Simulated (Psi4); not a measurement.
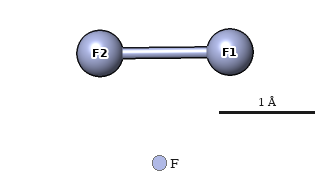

Figure 1. The structure as given in the input (ball-and-stick view, seen on its broad side; atoms are numbered from 1 in the order of the input). Bond lengths as drawn: F–F 1.38 Å.

## F2: polarizability calculation

The run: polarizability calculation of F2. Method and program: B3LYP/def2-SVP, RKS (Psi4 1.11).

The geometry comes from this level: PBE0-D4/def2-TZVP.

## Input file (input.in)
```
memory 1600 mb

molecule m {
  0 1
  F     -0.583900     0.212400    -0.295000
  F      0.583900    -0.212400     0.295000
  units angstrom
  symmetry c1
}

set basis def2-SVP
set puream true
set scf_type pk
set dft_radial_points 99
set dft_spherical_points 590

result, w = properties('b3lyp', properties=['dipole_polarizabilities'], return_wfn=True)
```

Machine: 1 thread of Intel Xeon (Granite Rapids), 64 GiB of memory available, shared host.

Launch command:
```bash
psi4 -i input.in -o input.out -n 1
```

## The program's output
```
Psi4 1.11 release

   => Loading Basis Set <=

    Name: DEF2-SVP
    Role: ORBITAL
    Keyword: BASIS

         ---------------------------------------------------------
                                   SCF
                              RKS Reference
                        1 Threads,   1525 MiB Core
         ---------------------------------------------------------

  ==> Geometry <==

    Molecular point group: c1
    Full point group: D_inf_h

    Geometry (in Angstrom), charge = 0, multiplicity = 1:

       Center              X                  Y                   Z               Mass
    ------------   -----------------  -----------------  -----------------  -----------------
         F           -0.687806637072     0.000000000000     0.000000000000    18.998403162730
         F            0.687806637072    -0.000000000000    -0.000000000000    18.998403162730

  Running in c1 symmetry.

  Rotational constants: A = ************  B =      0.93781  C =      0.93781 [cm^-1]
  Rotational constants: A = ************  B =  28114.95415  C =  28114.95415 [MHz]
  Nuclear repulsion =   31.159450748216873

  Charge       = 0
  Multiplicity = 1
  Electrons    = 18
  Nalpha       = 9
  Nbeta        = 9

  ==> Algorithm <==

  SCF Algorithm Type is PK.
  DIIS enabled.
  MOM disabled.
  Fractional occupation disabled.
  Guess Type is SAD.
  Energy threshold   = 1.00e-06
  Density threshold  = 1.00e-06
  Integral threshold = 1.00e-12

  ==> Primary Basis <==

  Basis Set: DEF2-SVP
    Blend: DEF2-SVP
    Number of shells: 12
    Number of basis functions: 28
    Number of Cartesian functions: 30
    Spherical Harmonics?: true
    Max angular momentum: 2

  ==> DFT Potential <==

   => LibXC <=

    Version 7.1.2

   => Composite Functional: B3LYP <=

    B3LYP Hyb-GGA Exchange-Correlation Functional

    Deriv               =              1
    GGA                 =           TRUE
    Meta                =          FALSE

    Exchange Hybrid     =           TRUE
    MP2 Hybrid          =          FALSE

   => Exchange Functionals <=

    0.0800   Slater exchange
    0.7200         Becke 88

   => Exact (HF) Exchange <=

    0.2000               HF

   => Correlation Functionals <=

    0.1900   Vosko, Wilk & Nusair (VWN5_RPA)
    0.8100   Lee, Yang & Parr

   => LibXC Density Thresholds  <==

    XC_HYB_GGA_XC_B3LYP:  1.00E-15

   => Molecular Quadrature <=

    Radial Scheme          =       TREUTLER
    Pruning Scheme         =           NONE
    Nuclear Scheme         =       TREUTLER

    Blocking Scheme        =         OCTREE
    BS radius alpha        =              1
    Pruning alpha          =              1
    Radial Points          =             99
    Spherical Points       =            590
    Total Points           =         108800
    Total Blocks           =            878
    Max Points             =            256
    Max Functions          =             28
    Weights Tolerance      =       1.00E-15

  ==> Integral Setup <==

  Using in-core PK algorithm.
   Calculation information:
      Number of atoms:                   2
      Number of AO shells:              12
      Number of primitives:             24
      Number of atomic orbitals:        30
      Number of basis functions:        28

      Integral cutoff                 1.00e-12
      Number of threads:                 1

  Performing in-core PK
  Using 165242 doubles for integral storage.
  We computed 3003 shell quartets total.
  Whereas there are 3081 unique shell quartets.

  ==> DiskJK: Disk-Based J/K Matrices <==

    J tasked:                  Yes
    K tasked:                  Yes
    wK tasked:                  No
    Memory [MiB]:             1059
    Schwarz Cutoff:          1E-12

  Cached 100.0% of DFT collocation blocks in 0.083 [GiB].

  Minimum eigenvalue in the overlap matrix is 4.4839536121E-02.
  Reciprocal condition number of the overlap matrix is 1.6901949728E-02.
    Using symmetric orthogonalization.

  ==> Pre-Iterations <==

  SCF Guess: Superposition of Atomic Densities via on-the-fly atomic UHF (no occupation information).

   -------------------------
    Irrep   Nso     Nmo
   -------------------------
     A         28      28
   -------------------------
    Total      28      28
   -------------------------

  ==> Iterations <==

                        Total Energy        Delta E     RMS |[F,P]|

   @RKS iter SAD:  -199.09346388586115   -1.99093e+02   0.00000e+00
   @RKS iter   1:  -199.33322270202166   -2.39759e-01   6.93124e-03 ADIIS/DIIS
   @RKS iter   2:  -199.34146050430061   -8.23780e-03   3.29530e-03 ADIIS/DIIS
   @RKS iter   3:  -199.34375915775064   -2.29865e-03   2.02992e-04 ADIIS/DIIS
   @RKS iter   4:  -199.34376608977394   -6.93202e-06   1.11791e-04 ADIIS/DIIS
   @RKS iter   5:  -199.34376909247277   -3.00270e-06   2.07420e-06 DIIS
   @RKS iter   6:  -199.34376909327432   -8.01549e-10   4.54776e-08 DIIS
  Energy and wave function converged.

  ==> Post-Iterations <==

   Electrons on quadrature grid:
      Ntotal   =   17.9999999944 ; deviation = -5.637e-09

    Orbital Energies [Eh]
    ---------------------

    Doubly Occupied:

       1A    -24.785923     2A    -24.785779     3A     -1.342406
       4A     -1.066960     5A     -0.601789     6A     -0.540461
       7A     -0.540461     8A     -0.399074     9A     -0.399074

    Virtual:

      10A     -0.118022    11A      0.997552    12A      1.024138
      13A      1.026547    14A      1.026547    15A      1.205758
      16A      1.205758    17A      1.328398    18A      1.529858
      19A      2.665902    20A      2.686112    21A      2.686112
      22A      2.962521    23A      2.962521    24A      3.065133
      25A      3.065133    26A      3.402173    27A      3.402173
      28A      4.288695

    Final Occupation by Irrep:
              A
    DOCC [     9 ]
    NA   [     9 ]
    NB   [     9 ]

  @RKS Final Energy:  -199.34376909327432

   => Energetics <=

    Nuclear Repulsion Energy =             31.1594507482168730
    One-Electron Energy =                -340.0321750125040126
    Two-Electron Energy =                 126.3313247884746460
    DFT Exchange-Correlation Energy =     -16.8023696174618316
    Empirical Dispersion Energy =           0.0000000000000000
    VV10 Nonlocal Energy =                  0.0000000000000000
    Total Energy =                       -199.3437690932742896

Computation Completed

Properties will be evaluated at   0.000000,   0.000000,   0.000000 [a0]

Properties computed using the B3LYP density matrix

 Multipole Moments:

 ------------------------------------------------------------------------------------
     Multipole            Electronic (a.u.)      Nuclear  (a.u.)        Total (a.u.)
 ------------------------------------------------------------------------------------

 L = 1.  Multiply by 2.5417464519 to convert [e a0] to [Debye]
 Dipole X            :          0.0000000            0.0000000            0.0000000
 Dipole Y            :          0.0000000            0.0000000            0.0000000
 Dipole Z            :         -0.0000000            0.0000000           -0.0000000
 Magnitude           :                                                    0.0000000

 ------------------------------------------------------------------------------------

         ---------------------------------------------------------
                       CPSCF Linear Response Solver
         ---------------------------------------------------------

   ==> Requested Responses <==

    Dipole polarizabilities

   ==> Coupled-Perturbed RKS Solver <==

    Maxiter             =         100
    Convergence         =   1.000E-06
    Number of equations =           3
   -----------------------------------------------------
     Iter   Residual RMS      Max RMS  Remain  Time [s]
   -----------------------------------------------------
    Guess      2.598e+00    3.448e+00       3         0
        1      6.631e-01    1.489e+00       3         0
        2      8.218e-02    2.175e-01       3         1
        3      6.622e-03    1.756e-02       3         1
        4      4.222e-04    9.802e-04       3         1
        5      9.628e-06    1.799e-05       3         1
        6      2.184e-07    3.645e-07       0         1
   -----------------------------------------------------

    Solver has converged.

   ==> Response Properties <==

    => Dipole polarizabilities <=

              X          Y          Z
    ----- ---------- ---------- ----------
      X      9.09080   -0.00000   -0.00000
      Y     -0.00000    1.95685    0.00000
      Z     -0.00000    0.00000    1.95685

	total time  =          2 seconds =       0.03 minutes

    Psi4 run time: 0:00:02.78
```

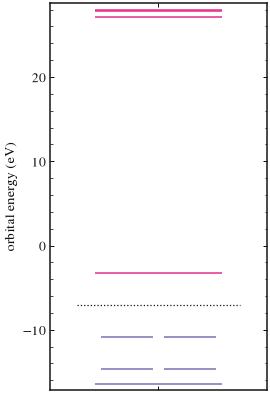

Figure 2. Orbital energies near the frontier; the dotted line parts filled from empty levels, and levels within 0.02 eV of each other stand side by side. Highest filled −10.86 eV, lowest empty −3.21 eV, 7.65 eV apart.

## Summary

| quantity | value |
| --- | --- |
| outcome | converged |
| total energy | −199.343769 hartree |
| basis functions | 28 |
| HOMO | −10.86 eV |
| LUMO | −3.21 eV |
| dipole moment | 0.00 D |
| wall time | 3.6 s |
| peak memory | 0.28 GiB |
